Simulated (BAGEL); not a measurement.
# UHF/cc-pVTZ (density fitting with cc-pvqz-jkfit) run of [CF2]+ (SMILES F[C+]F)

What is the vertical doublet–quartet gap of [CF2]+ at UHF/cc-pVTZ (density fitting with cc-pvqz-jkfit)? 

The results are computed with BAGEL 1.2.2.

3 further runs of the same task are left out: 3 set aside as unsound or not needed.

### Step 1. Starting point

[CF2]+: 3 atoms, total charge +1, spin state doublet. SMILES: `F[C+]F`. Geometry: relaxed at PBE0-D4/def2-TZVP.

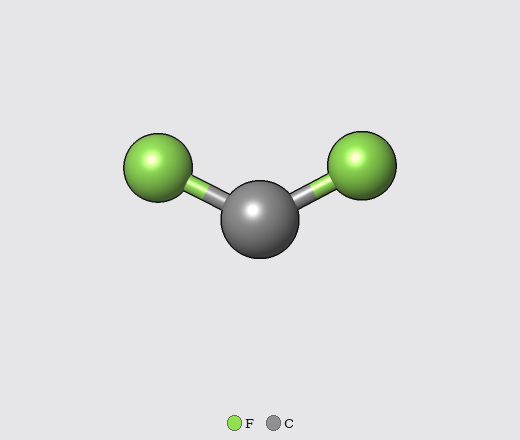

The structure, seen from a chosen angle (fluorine green, carbon grey).

### Step 2. The energy at UHF/cc-pVTZ (density fitting with cc-pvqz-jkfit)

Contents of input.json:

```json
{ "bagel": [

{
  "title": "molecule",
  "basis": "cc-pvtz.json",
  "df_basis": "cc-pvqz-jkfit",
  "angstrom": true,
  "geometry": [
    { "atom": "F", "xyz": [    0.379110,    0.972980,    0.316190 ] },
    { "atom": "C", "xyz": [    0.275710,   -0.221360,    0.127270 ] },
    { "atom": "F", "xyz": [   -0.654830,   -0.751620,   -0.443470 ] }
  ]
},
{
  "title": "uhf",
  "charge": 1,
  "nopen": 1
},
{
  "title": "print",
  "file": "orbitals.molden",
  "orbitals": true
}

]}
```

The basis set cc-pVTZ is read from a file made from the Basis Set Exchange's data (not shown).

Launch:

```console
BAGEL_NUM_THREADS=1 BAGEL input.json > input.out
```

The program printed:

```text
* using 1 threads per process

  ===============================================================
  ===============================================================

  *** Geometry ***

  { "atom" : "F", "xyz" : [      0.716414,      1.838666,      0.597513 ] },
  { "atom" : "C", "xyz" : [      0.521016,     -0.418310,      0.240505 ] },
  { "atom" : "F", "xyz" : [     -1.237449,     -1.420356,     -0.838037 ] },

  Number of auxiliary basis functions:      318

  Since a DF basis is specified, we compute 2- and 3-index integrals:
    o Being stored without compression. Storage requirement is 0.021 GB

  Number of basis functions:       90
  Number of electrons      :       24

    * METHOD: MOLECULE                             0.11

  *** Open-shell HF ***

  === Nuclear Repulsion ===
    67.0332566934

      * DIIS with orbital gradients will be used.

  === UHF iteration (cc-pvtz.json) ===
      0       -236.13033385          0.05395799           0.06
      1       -236.27123642          0.04013335           0.06
      2       -236.33224461          0.02578264           0.06
      3       -236.38018764          0.00149268           0.06
      4       -236.38109770          0.00057687           0.06
      5       -236.38125239          0.00019933           0.07
      6       -236.38129281          0.00005788           0.06
      7       -236.38129938          0.00002256           0.07
      8       -236.38130062          0.00000762           0.06
      9       -236.38130076          0.00000154           0.07
     10       -236.38130078          0.00000060           0.06
     11       -236.38130078          0.00000034           0.06
     12       -236.38130078          0.00000015           0.06
     13       -236.38130078          0.00000006           0.06
     14       -236.38130078          0.00000003           0.06
     15       -236.38130078          0.00000002           0.06
     16       -236.38130078          0.00000001           0.07
    * SCF iteration converged.

    * S^2 (UHF) is 0.7557

    * Permanent dipole moment:
           (   -0.427757,     0.343435,    -0.197458) a.u.

    * METHOD: UHF                                  1.16

    * METHOD: PRINT                                0.04

  ===============================================================
```

Wall time 1.8 s (1 thread of AMD EPYC 7R43 (Zen 3), shared host); peak memory 0.081 GiB.

### Step 3. The quartet, same level

Contents of hf.json:

```json
{ "bagel" : [

{
  "title" : "molecule",
  "basis" : "cc-pvtz.json",
  "df_basis" : "cc-pvqz-jkfit",
  "angstrom" : true,
  "geometry" : [
    { "atom" : "F", "xyz" : [    0.379110,    0.972980,    0.316190 ] },
    { "atom" : "C", "xyz" : [    0.275710,   -0.221360,    0.127270 ] },
    { "atom" : "F", "xyz" : [   -0.654830,   -0.751620,   -0.443470 ] }
  ]
},
{ "title" : "uhf", "charge" : 1, "nopen" : 3 },
{ "title" : "print", "file" : "orbitals.molden", "orbitals" : true }

]}
```

The basis set cc-pVTZ is read from a file made from the Basis Set Exchange's data (not shown).

Launch:

```console
BAGEL_NUM_THREADS=1 BAGEL hf.json > hf.out
```

The program printed:

```text
* using 1 threads per process

  ===============================================================
  ===============================================================

  *** Geometry ***

  { "atom" : "F", "xyz" : [      0.716414,      1.838666,      0.597513 ] },
  { "atom" : "C", "xyz" : [      0.521016,     -0.418310,      0.240505 ] },
  { "atom" : "F", "xyz" : [     -1.237449,     -1.420356,     -0.838037 ] },

  Number of auxiliary basis functions:      318

  Since a DF basis is specified, we compute 2- and 3-index integrals:
    o Being stored without compression. Storage requirement is 0.021 GB

  Number of basis functions:       90
  Number of electrons      :       24

    * METHOD: MOLECULE                             0.15

  *** Open-shell HF ***

  === Nuclear Repulsion ===
    67.0332566934

      * DIIS with orbital gradients will be used.

  === UHF iteration (cc-pvtz.json) ===
      0       -235.93444716          0.03111155           0.05
      1       -236.05520256          0.01602796           0.05
      2       -236.07611316          0.00697408           0.06
      3       -236.08157014          0.00148510           0.05
      4       -236.08256982          0.00035811           0.05
      5       -236.08264449          0.00012149           0.06
      6       -236.08266020          0.00005385           0.06
      7       -236.08266267          0.00003653           0.06
      8       -236.08266408          0.00002017           0.06
      9       -236.08266448          0.00001042           0.06
     10       -236.08266458          0.00000340           0.07
     11       -236.08266458          0.00000174           0.05
     12       -236.08266458          0.00000184           0.05
     13       -236.08266458          0.00000180           0.06
     14       -236.08266458          0.00000168           0.05
     15       -236.08266458          0.00000144           0.06
     16       -236.08266458          0.00000134           0.05
     17       -236.08266458          0.00000107           0.05
     18       -236.08266458          0.00000115           0.06
     19       -236.08266458          0.00000111           0.06
     20       -236.08266458          0.00000103           0.05
     21       -236.08266458          0.00000085           0.05
     22       -236.08266458          0.00000075           0.06
     23       -236.08266458          0.00000055           0.06
     24       -236.08266458          0.00000024           0.07
     25       -236.08266458          0.00000019           0.07
     26       -236.08266458          0.00000009           0.07
     27       -236.08266458          0.00000007           0.05
     28       -236.08266458          0.00000005           0.05
     29       -236.08266458          0.00000004           0.05
     30       -236.08266458          0.00000002           0.05
     31       -236.08266458          0.00000001           0.05
     32       -236.08266458          0.00000000           0.05
    * SCF iteration converged.

    * S^2 (UHF) is 3.7945

    * Permanent dipole moment:
           (   -0.071026,     0.057045,    -0.032784) a.u.

    * METHOD: UHF                                  1.93

    * METHOD: PRINT                                0.03

  ===============================================================
```

It took 2.6 s on 1 thread of AMD EPYC 7R43 (Zen 3), shared host; peak memory 0.15 GiB.

### Step 4. Results

Level: UHF/cc-pVTZ (density fitting with cc-pvqz-jkfit).

```
                                        quantity          value
                           doublet: total energy  -236.38130 Eh
                                   doublet: ⟨S²⟩          0.756
                           quartet: total energy  -236.08266 Eh
                                   quartet: ⟨S²⟩          3.795
vertical energy of the quartet above the doublet       8.126 eV
```

What this shows: At this shape the quartet lies 8.13 eV (187 kcal/mol) above the doublet.
